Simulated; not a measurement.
# Quasiparticle gap of P (honeycomb bilayer)

How far does one-shot GW move the PBE gap of P (honeycomb bilayer)?

Method: PBE, then G0W0 on it, plane waves, PAW.

## Step 1: The starting structure

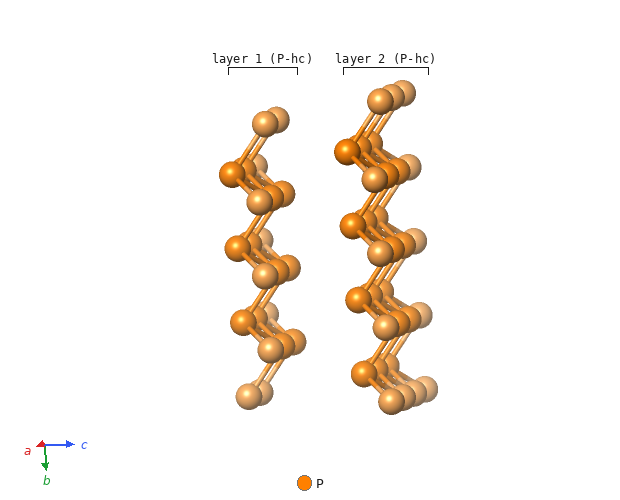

The cell as given, from the side, with the c axis across the page (phosphorus orange). 2×3×1 cells are drawn. Some periodic images of atoms are drawn too.

The cell holds 4 atoms: 4 P. Cell: a = 3.280 Å, b = 3.280 Å, c = 38.800 Å, α = 90.0°, β = 90.0°, γ = 120.0°. Regions: layer 1 (P-hc), 2 atoms (2 P); layer 2 (P-hc), 2 atoms (2 P). Vacuum lies along c.

The start is a generated structure, not a measured one. At the settings of the band run the largest force is still 0.10 eV/Å. The Coulomb interaction is cut off across the vacuum.

## Step 2: Relaxing the structure

Gaps follow bond lengths, so the structure is brought to rest first.

This step: DFT, PBE-D3(BJ), plane waves, PAW; PAW set soft_1.

Contents of input.yaml:

```yaml
crystal:
  lattice:
    - [3.28, 0.0, 0.0]
    - [-1.64, 2.8405633244, 0.0]
    - [0.0, 0.0, 38.8]
  atoms:
    - { symbol: P, position: [0.3333333333, 0.6666666667, 0.4574742268] }
    - { symbol: P, position: [0.6666666667, 0.3333333333, 0.4255154639] }
    - { symbol: P, position: [0.6666666667, 0.3333333333, 0.5744845361] }
    - { symbol: P, position: [0.0, 0.0, 0.5425257732] }
  periodic: [true, true, false]
kpoints:
  mp_grid: { grid: [9, 9, 1] }
hamiltonian:
  xc: pbe
  dispersion: d3bj
  pseudopotentials: { kind: paw, paw: { folder: soft_1 } }
scf:
  occupations: { method: fermi_dirac, width: 0.02 }
relax:
  f_tol: 0.01
  max_steps: 100
  cell: {}
```

Launch:

```console
$ dft run input.yaml --threads 3 --pin off --max-ram 92160MiB --backend cuda --events-out ev --progress --plain --runs-dir out --devices 1 --max-vram 13GiB
```

Numbers of over 12 decimals in the logs are rounded to 6 here.

Log:

```text
GPUs: using 1 of 1 available (devices: 1).
Engine: dft, x86_64-unknown-linux-gnu
Pseudopotentials: kind: paw
Pseudopotential: P, paw, valence charge 5, recommended cutoff 420 eV (normal), soft_1/P.paw
Functional definition: PBE
  parameter kappa = 0.804
  parameter beta = 0.066725
  exchange = pbe_x(kappa = kappa, mu = beta*pi^2/3)
  correlation = pbe_c(beta = beta)
device memory: the entry about to start is reckoned to put 1.4 GiB on a device that reports 48.5 GiB free (of which the cap on the GPU budget leaves the run 13.0 GiB)
GPU FFT provider: cuFFT
GPU libraries: cuBLAS 13.8.2, cuFFT 12.4.0, cuSOLVER 12.3.4
Crystal: 4 atoms, lattice volume = 361.501 Å³
Basis set: ecut = 420 eV, 7185 PW (Γ), exchange–correlation on 48×48×540 points (8 copies of the dense FFT grid, shifted against one another)
Bands: 14, of which v1, the nominal top of the filled ones, is band 10 counted from 1 (9 counted from 0)
Symmetry: 12 space group operations
Space group: P-3m1 (ITA 164), of the structure as read, at distance tolerance 7.1e-5 Å
k-points: 12 of 81
Non-local potential: P, projectors of the file, l = 0: 2, l = 1: 2, l = 2: 1
PAW form: soft (Blöchl's): semilocal exchange-correlation on the pseudo side does not see the compensation charge
PAW one-centre angular grid: P, 110 points (default); XC on 64 Gauss nodes
Initial density: superposition of atomic densities (neutral atoms: chi_scale 0, normalization atom)
Initial wavefunctions: pseudopotential atomic-orbital guess
GPU buffer pool allocated for 155520 grid points (all kernels)
GPU transforms: local potential and band sums: pruned to the plane-wave sphere, on 24×24×270
Functional: x = pbe(κ = 0.804, μ = 0.219515), c = pbe(β = 0.066725)
SCF iter   1: F=—  HF=-3023.824227 eV  |F-HF|=—  |Δ(HF+E_count)|=         —  Δρ=1.77e-2  dr2=8.38e-1  ethr=3.10e-3  ⟨swp⟩=15.7  Hψ=2026  notcnv=0
preconditioner: auto → Resta (q_TF=auto, 1.684 Å⁻¹)  ε∞=2.0  [insulator: Δε(μ)=1.173 eV  Ē_g=8.861 eV  σ=0.020 eV  W_gap=1.00  n_scr=20 (ndim 8)  ℏωp=8.7 eV  f_vac=0.729  D(μ)=0.00/eV (n_scr^D=0)  ε∞_Penn≈2.0  vacuum switching on, ρ_ref=5.7e-3 e/Å³]
SCF iter   2: F=—  HF=-3023.666310 eV  |F-HF|=—  |Δ(HF+E_count)|=   1.58e-1  Δρ=9.14e-3  dr2=2.18e-1  ethr=3.10e-3  ⟨swp⟩=1.1  Hψ=274  notcnv=0
SCF iter   3: F=—  HF=-3023.638460 eV  |F-HF|=—  |Δ(HF+E_count)|=   2.78e-2  Δρ=1.47e-3  dr2=4.02e-2  ethr=1.09e-3  ⟨swp⟩=3.4  Hψ=386  notcnv=0
SCF iter   4: F=—  HF=-3023.632297 eV  |F-HF|=—  |Δ(HF+E_count)|=   6.16e-3  Δρ=8.52e-4  dr2=2.99e-3  ethr=2.01e-4  ⟨swp⟩=3.6  Hψ=381  notcnv=0
SCF iter   5: F=—  HF=-3023.634305 eV  |F-HF|=—  |Δ(HF+E_count)|=   2.01e-3  Δρ=1.01e-3  dr2=6.11e-3  ethr=1.49e-5  ⟨swp⟩=4.2  Hψ=502  notcnv=0  defer=1
SCF iter   6: F=—  HF=-3023.631927 eV  |F-HF|=—  |Δ(HF+E_count)|=   2.38e-3  Δρ=9.11e-5  dr2=9.94e-5  ethr=1.49e-5  ⟨swp⟩=3.4  Hψ=496  notcnv=0
SCF iter   7: F=—  HF=-3023.631931 eV  |F-HF|=—  |Δ(HF+E_count)|=   4.41e-6  Δρ=2.34e-5  dr2=8.61e-6  ethr=4.97e-7  ⟨swp⟩=3.8  Hψ=443  notcnv=0
SCF iter   8: F=-3023.631930 eV  HF=-3023.631930 eV  |F-HF|=3.85e-9  |Δ(HF+E_count)|=   1.26e-6  Δρ=3.32e-6  dr2=4.66e-8  ethr=5.00e-10  ⟨swp⟩=6.6  Hψ=1147  notcnv=0
SCF 1 converged in 8 iterations: F = -3023.631930 eV  dr2 = 4.66e-8
  greatest PAW one-centre occupation: 0.817 electrons in one spin orbital (limit 2), on the P atom at site 3 (counted from 0), in its partial waves of l = 0
relax step   1: F+E_penalty+E_count = -3023.63192976 eV  Δ(F+E_penalty+E_count) = +0.000e0 eV  max|allowed force component| = 3.941e-2 eV/Å  Δτ_max = 0.0000 Å  P = -1.151 N/m  Ω = 361.501 Å³  fix = [c, alpha, beta]  reactions: c -0.000 N/m  (8 SCF iters, dr2 threshold 1.00e-7 eV, accepted)
[...]
relax step   2: F+E_penalty+E_count = -3023.63447664 eV  Δ(F+E_penalty+E_count) = -2.547e-3 eV  max|allowed force component| = 1.644e-1 eV/Å  Δτ_max = 0.0220 Å  P = -0.180 N/m  Ω = 356.962 Å³  energy of the carried Pulay correction = +3.825e-5 eV  fix = [c, alpha, beta]  reactions: c -0.000 N/m  (6 SCF iters, dr2 threshold 4.00e-7 eV, accepted)
[...]
relax step   3: F+E_penalty+E_count = -3023.63634791 eV  Δ(F+E_penalty+E_count) = -1.871e-3 eV  max|allowed force component| = 5.593e-3 eV/Å  Δτ_max = 0.0445 Å  P = +0.033 N/m  Ω = 356.457 Å³  energy of the carried Pulay correction = +4.254e-5 eV  fix = [c, alpha, beta]  reactions: c +0.000 N/m  (6 SCF iters, dr2 threshold 4.00e-7 eV, accepted)
[...]
relax step   4: F+E_penalty+E_count = -3023.63630829 eV  Δ(F+E_penalty+E_count) = +3.962e-5 eV  max|allowed force component| = 5.619e-3 eV/Å  Δτ_max = 0.0000 Å  P = +0.031 N/m  Ω = 356.457 Å³  fix = [c, alpha, beta]  reactions: c +0.000 N/m  stress off target by 3.13e-2 N/m on what of the cell is left free  SCF on the basis re-selected at this cell (its energy is not comparable with the rows above)  (6 SCF iters)
basis re-selected at this cell: Δ(F+E_penalty+E_count) = +3.962e-5 eV, ΔP = -0.001 N/m vs the last step (what re-selecting the basis moved, of the pressure what is left beyond the Pulay correction that the steps carried, after the strain that the cell walked since its last selection, with what the two solves' SCF thresholds leave and, on support functions, any second-order correction that the steps lacked; it is no m [...]
SCF converged after 6 iterations
Free energy (F): -3023.636308 eV
Harris-Foulkes:  -3023.636308 eV  (|F-HF|=1.82e-11)
Internal energy: -3023.636308 eV  (E = F + TS)
E sigma→0 (E₀):  -3023.636308 eV
Fermi energy:    -5.023064 eV
--- Per-component energies (eV) ---
  E_band       = -228.450308
  E_kinetic    = 271.956920
  E_local      = -27460.910279  (includes V_loc(G=0)·N_el)
  E_nonlocal   = 130.831849
  E_hartree    = 13551.043455
  E_xc         = -289.742541
  E_vxc        = -241.541231  (∫ρ·V_xc dr)
  E_paw        = -2232.692467  (= ΣΔE_a)
  E_vpaw       = -30.874533  (= ΣTr[D̂ρ^β])
  E_aug_tail   = -0.000001  (compensation charges beyond the density's cutoff)
  E_ewald      = 13006.936245
  E_disp       = -1.059489  (pairwise vdW)
  E_smearing   = -0.000000  (= −TS)
  E_closure    = 0.000000  (closes the sum)
  Σ components = -3023.636308   (vs F -3023.636308, Δ=0.00e0)
--- Forces (eV/Å), atoms counted from 1 ---
  atom   1  P      0.00000000    -0.00000000     0.00561925
  atom   2  P      0.00000000     0.00000000    -0.00292936
  atom   3  P      0.00000000    -0.00000000     0.00292936
  atom   4  P      0.00000000     0.00000000    -0.00561925
  max |Σ_I F_I| component: 3.70e-17 eV/Å
--- 2D stress c σ (N/m, compression-positive) ---
        0.031255      -0.000000       0.000000
       -0.000000       0.031255      -0.000000
        0.000000      -0.000000       0.000000
  P = ½ c Tr σ = 0.0313 N/m
--- Band table (eV; the first three rows and the last of 12) ---
  k-point 0: bands = [... 6 lower, -6.2515, -6.2478, -6.2478, -5.7854, -2.2627, -2.2627, -2.2561, -2.1734]
  k-point 1: bands = [... 6 lower, -7.1467, -6.6866, -6.6591, -5.7038, -2.7699, -2.6829, -1.7360, -1.6288]
  k-point 2: bands = [... 6 lower, -7.4592, -7.4205, -6.8190, -5.6710, -3.6841, -3.6334, -1.0045, -1.0006]
  k-point 11: bands = [... 6 lower, -8.0312, -8.0020, -8.0020, -7.8414, -4.0566, -4.0566, -1.3398, -0.6589]
--- Relaxed structure (3 steps of the walk, 3 accepted, 1 SCFs on fresh bases) ---
  F+E_penalty+E_count = -3023.63630829 eV   max|allowed force component| = 5.619e-3 eV/Å   (the final SCF, on the basis selected at the relaxed cell)
  cell:  # Å, volume = 356.4571 Å³
    - [3.257035, 0.0, 0]
    - [-1.628518, 2.820675, 0]
    - [0, 0, 38.8]
  atoms:
    - { symbol: P, position: [0.333333, 0.666667, 0.456894] }
    - { symbol: P, position: [0.666667, 0.333333, 0.424863] }
    - { symbol: P, position: [0.666667, 0.333333, 0.575137] }
    - { symbol: P, position: [3.1925123328453938e-18, 1.3877787809430044e-17, 0.543106] }
```

Wall time 9.3 s (1 × NVIDIA H100 80GB HBM3 (shared by 6 runs) with 3 threads of AMD EPYC 7R13 (Zen 3), shared host); peak memory 0.97 GiB.

The steps of the relaxation:

| step | energy less that of the first step (eV) | largest force component (eV/Å) | volume (Å³) |
| --- | --- | --- | --- |
| 1 | 0.0000 | 0.0394 | 361.50 |
| 2 | -0.0025 | 0.1644 | 356.96 |
| 3 | -0.0044 | 0.0056 | 356.46 |
| 4* | -0.0044 | 0.0056 | 356.46 |

Relaxation steps marked * repeat the geometry before them on a plane-wave basis chosen anew for their cell, so energy and pressure can jump there.

The run keeps the 12 symmetry operations that it works with, so distortions that break them were not tested.

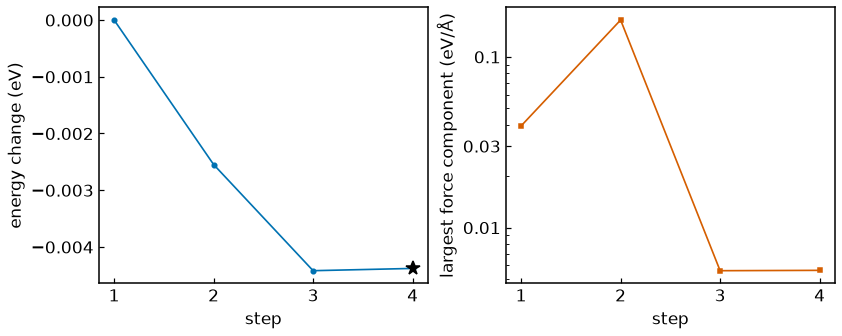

Energy and largest force along the relaxation. Stars mark steps on a basis chosen anew.

```csv
cell as run,before,after,change
a (Å),3.280,3.257,-0.7 %
b (Å),3.280,3.257,-0.7 %
```

The atoms that moved most (Å, along periodic axes as changes of fractional coordinates times the final cell, across vacuum about the mean position):

```
atom     dx     dy      dz  length
  P2  0.000  0.000  -0.025   0.025
  P3  0.000  0.000   0.025   0.025
  P1  0.000  0.000  -0.023   0.023
  P4  0.000  0.000   0.023   0.023
```

The relaxed structure:

```xyz
4
Lattice="3.2570 0.0000 0.0000 -1.6285 2.8207 0.0000 0.0000 0.0000 38.8000" Properties=species:S:1:pos:R:3
P     0.0000    1.8805   17.7275
P     1.6285    0.9402   16.4847
P     1.6285    0.9402   22.3153
P     0.0000    0.0000   21.0725
```

## Step 3: The PBE band structure

Levels along a band path, at the cheap level, show where the edges lie and whether the meshes to come will hold them.

This step: DFT, PBE, plane waves, PAW; PAW set soft_1.

The cell differs from the one that the last finished run ended in (c 38.800 → 34.900 Å).

Contents of input.yaml:

```yaml
crystal:
  lattice:
    - [3.2570351204, 0.0, 0.0]
    - [-1.6285175602, 2.8206751553, 0.0]
    - [0.0, 0.0, 34.9]
  atoms:
    - { symbol: P, position: [0.3333333333, 0.6666666667, 0.4520772583] }
    - { symbol: P, position: [0.6666666667, 0.3333333333, 0.4164669855] }
    - { symbol: P, position: [0.6666666667, 0.3333333333, 0.5835330145] }
    - { symbol: P, position: [0.0, 0.0, 0.5479227417] }
  periodic: [true, true, false]
kpoints:
  mp_grid: { grid: [6, 6, 1] }
  band_path:
    path:
      - [0, 0, 0]
      - [0.5, 0, 0]
      - [0.3333333333333, 0.3333333333333, 0]
      - [0, 0, 0]
    npoints: 10
hamiltonian:
  xc: pbe
  pseudopotentials: { kind: paw, paw: { folder: soft_1 } }
scf:
  occupations: { method: fermi_dirac, width: 0.02 }
  n_extra_bands: 5
output:
  eigenvalues: true
  forces: true
  stress: true
  write_density: true
  write_potential: true
  elf: true
  volumetric_format: npy
```

Log:

```text
[...]
GPUs: using 1 of 1 available (devices: 1).
[...]
GPU FFT provider: cuFFT
GPU libraries: cuBLAS 13.8.2, cuFFT 12.4.0, cuSOLVER 12.3.4
Crystal: 4 atoms, lattice volume = 320.628 Å³
Basis set: ecut = 420 eV, 6381 PW (Γ), exchange–correlation on 48×48×480 points (8 copies of the dense FFT grid, shifted against one another)
Bands: 15, of which v1, the nominal top of the filled ones, is band 10 counted from 1 (9 counted from 0)
Symmetry: 12 space group operations
[...]
k-points: 7 of 36
[...]
GPU buffer pool allocated for 138240 grid points (all kernels)
[...]
SCF iter   1: F=—  HF=-3022.735599 eV  |F-HF|=—  |Δ(HF+E_count)|=         —  Δρ=1.91e-2  dr2=8.79e-1  ethr=3.10e-3  ⟨swp⟩=16.0  Hψ=1329  notcnv=0
[...]
SCF iter  10: F=-3022.528814 eV  HF=-3022.528814 eV  |F-HF|=3.79e-8  |Δ(HF+E_count)|=   5.40e-8  Δρ=2.62e-6  dr2=4.85e-8  ethr=5.00e-10  ⟨swp⟩=24.9  Hψ=1319  notcnv=0
SCF 1 converged in 10 iterations: F = -3022.528814 eV  dr2 = 4.85e-8
[...]
NSCF: frozen V_eff on 31 k-points, pencils in batches of 32, up to order 68
SCF converged after 10 iterations
Free energy (F): -3022.528814 eV
[...]
Internal energy: -3022.528814 eV  (E = F + TS)
E sigma→0 (E₀):  -3022.528814 eV
Fermi energy:    -5.030250 eV
[...]
--- Forces (eV/Å), atoms counted from 1 ---
  atom   1  P      0.00000000    -0.00000000    -0.09965915
  atom   2  P      0.00000000     0.00000000    -0.04008359
  atom   3  P      0.00000000    -0.00000000     0.04008359
  atom   4  P     -0.00000000     0.00000000     0.09965915
  max |Σ_I F_I| component: 1.39e-17 eV/Å
--- 2D stress c σ (N/m, compression-positive) ---
        2.241838       0.000000       0.000000
        0.000000       2.241838       0.000000
        0.000000       0.000000       0.000000
  P = ½ c Tr σ = 2.2418 N/m
--- Band table (eV; the first three rows and the last of 7) ---
  k-point 0: bands = [... 6 lower, -6.2425, -6.2388, -6.2388, -5.7799, -2.2557, -2.2557, -2.2480, -2.1652, ... 1 higher]
  k-point 1: bands = [... 6 lower, -7.0634, -7.0289, -6.9921, -5.6465, -3.2161, -3.1645, -1.3052 (-1.3052°), -1.1678, ... 1 higher]
  k-point 2: bands = [... 6 lower, -8.0827, -8.0398, -6.7847, -6.1886, -4.4141, -3.9723, -2.4184, -1.6336, ... 1 higher]
  k-point 6: bands = [... 6 lower, -8.0246, -7.9959, -7.9959, -7.8347, -4.0508, -4.0508, -1.3349, -0.6537, ... 1 higher]
  ° read free of the cell's end (the report's vacuum.weakly_bound_levels)
```

Run time: 5.4 s. Hardware: 1 × NVIDIA H100 80GB HBM3 (shared by 6 runs) with 3 threads; peak memory 0.97 GiB; 5.4 s of CPU time.

In the SCF lines HF is the Harris–Foulkes energy and dr2 the Hartree energy of the density residual, in eV; the loop may stop once dr2 is under the threshold and the program's other checks hold. Hψ counts applications of the Hamiltonian.

This step gave:

```yaml
filled_bands: 10
gap: 1.181 eV
valence_top_at: k = (0.133, 0.133, 0.000)
conduction_bottom_at: k = (0.350, 0.000, 0.000)
least_direct_gap: 1.698 eV
cell_height: 34.9 Å
thickness_between_outer_atoms: 5.831 Å
ionisation_potential_top_face: 5.630 eV
electron_affinity_top_face: 4.449 eV
```

The gap is indirect, with the least direct gap 0.52 eV higher.

Electronic bands along the path, in eV, zero at the top of the highest nominally filled band:

```csv
point,band 7,band 8,band 9,band 10,band 11,band 12,band 13,band 14
Γ,-0.61,-0.61,-0.61,-0.15,3.37,3.37,3.38,3.46
M,-2.83,-2.79,-2.27,-1.62,1.38,1.57,2.37,3.53
K,-2.39,-2.37,-2.37,-2.20,1.58,1.58,4.30,4.98
Γ,-0.61,-0.61,-0.61,-0.15,3.37,3.37,3.38,3.46
```

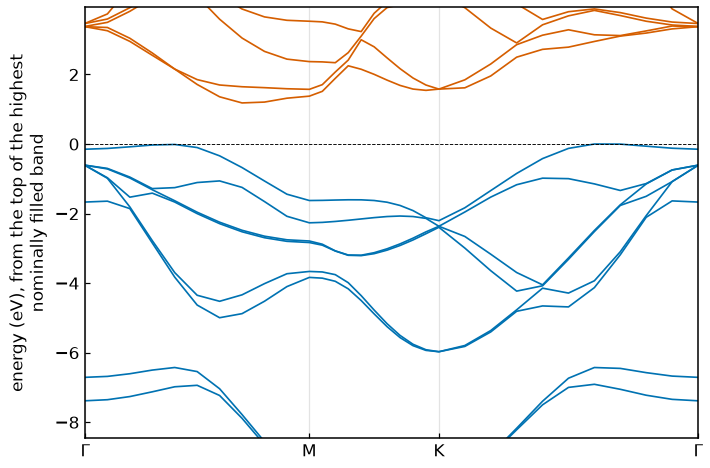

Electronic bands along the path; lines of filled and empty bands in two colours.

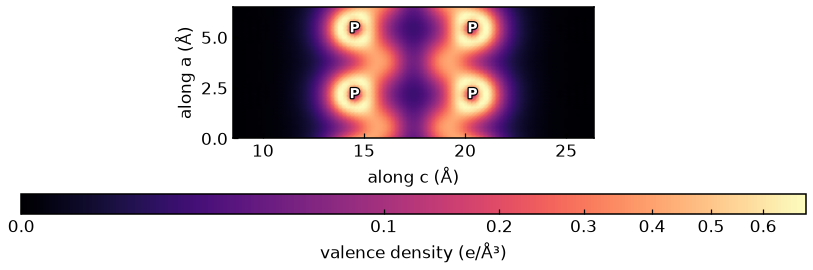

Valence density in the ca plane at fractional y = 0.333, with atoms of P within 0.2 Å of it. It is the smooth field of the valence electrons, not physical close to the nuclei. The colour scale is stretched toward low values. The far vacuum is left out of the map.

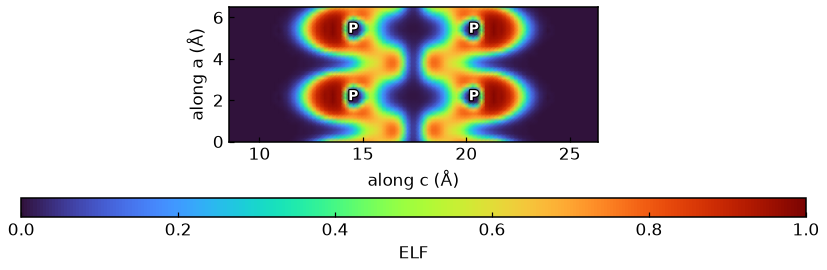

ELF in the ca plane at fractional y = 0.333, with atoms of P within 0.2 Å of it. It is the smooth field of the valence electrons, not physical close to the nuclei. The far vacuum is left out of the map.

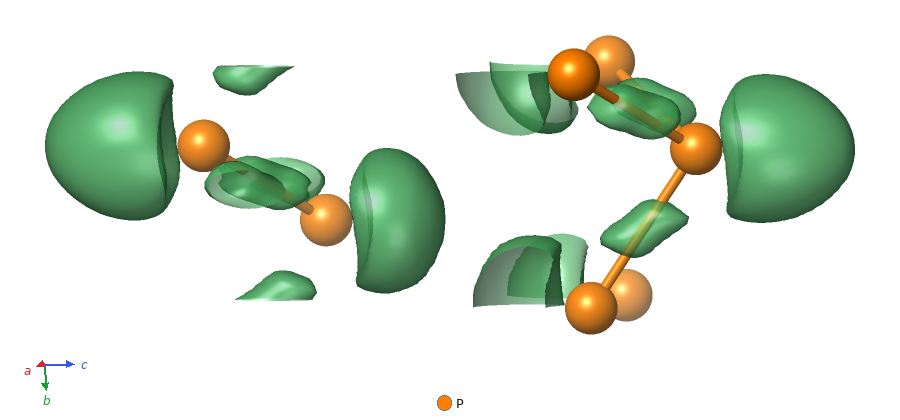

Surface of ELF = 0.85. Bonds to atoms that aren't drawn are left out.

[end of part 1 of 2]

[Paths, hosts, dates, memory and timing lines, banners, echoed tables and standing remarks are left out of the program output.]

[Logs are printed without paths, hosts, clocks, repeated set-up lines and the standing remarks that a program may print on its own settings, such as how far it seeks lower states.]

[Runs of the session that timed out or met a known fault of the program may be left out.]

[Cells called generated may have been cut or substituted from an entry of the Crystallography Open Database or the Materials Project.]

[Hosts, paths, dates, database ids (printed as entryN), source tags and the programs' standing remarks are cut or masked in the printed files.]
